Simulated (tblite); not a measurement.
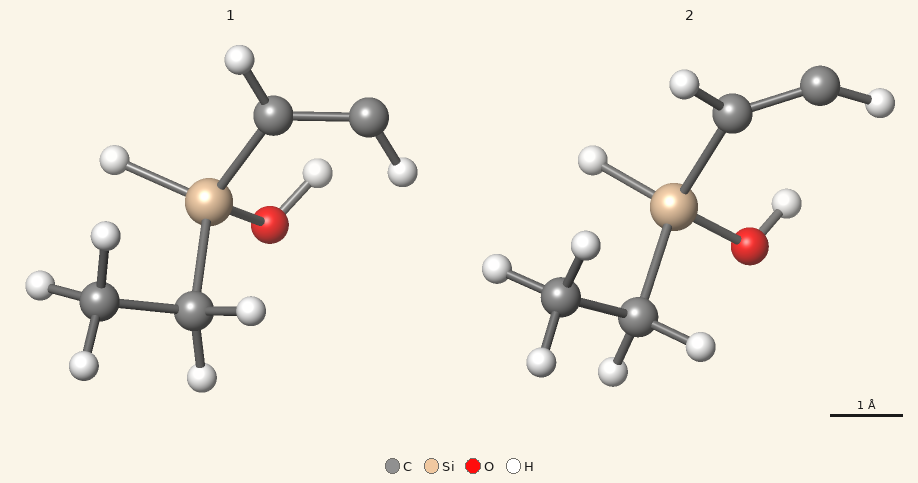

Two geometries of C₄H₉OSi (multiplicity 2), drawn at one scale. One is the start of a relaxation, the other its converged end. The picture is a ball-and-stick view, seen from a free direction.

Theory: GFN2-xTB geometry optimisation, gas phase in tblite 0.8.0. 

Q: Which geometry has the lower energy?

A: Structure 2 is the relaxed one. After 111 geometry steps the energy has fallen by 71.6 kJ/mol. The largest move after the best rigid fit is that of an H atom, 1.00 Å. By element the largest moves are H 1.00 Å, O 0.50 Å, C 0.46 Å, Si 0.13 Å. Among the contacts that change: C–Si 1.812 → 1.928 Å, O–Si 1.719 → 1.628 Å, H–O 1.001 → 0.953 Å, C–C 1.335 → 1.289 Å. Among the angles between lasting bonds that change: C–C–H 116.1° → 134.9°, Si–O–H 110.3° → 121.4°, Si–C–H 124.4° → 113.7°. Among other motions, groups turn about C–Si by about 35°, C–Si by about 35°, O–Si by about 30°.

Run time: the GFN2-xTB geometry optimisation behind this (15 atoms in its input) took 0.53 s of wall time on one thread of Arm Neoverse V2, with a peak memory of 0.18 GiB. The host was shared with other jobs.
